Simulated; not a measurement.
# Transmission over the surface Brillouin zone: Σ9(114) grain boundary in bcc Nb, shift (0, 0.5)

Electrons pass Σ9(114) grain boundary in bcc Nb, shift (0, 0.5) along the stacking direction (PBE). Each point is one wave vector in the plane, which is kept on the way through; one spin is counted, at the Fermi level. The mesh has 16 × 16 points.

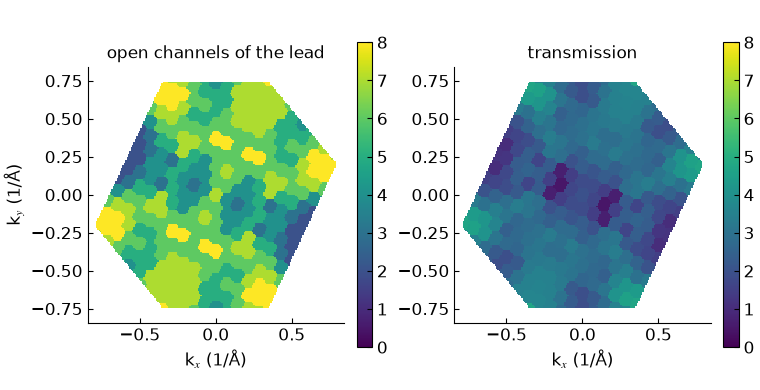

Averaged over the zone the lead offers 5.71 channels a cell and 2.7 pass, 47 %.

Unless a measurement is named, the values are calculated.

Cost of the run (SCF and transmission, PBE, Nb, 55 atoms, k-mesh 6×6×1, cutoff 420 eV): 24 min of wall time on 4 threads of Arm Neoverse V1, shared host.
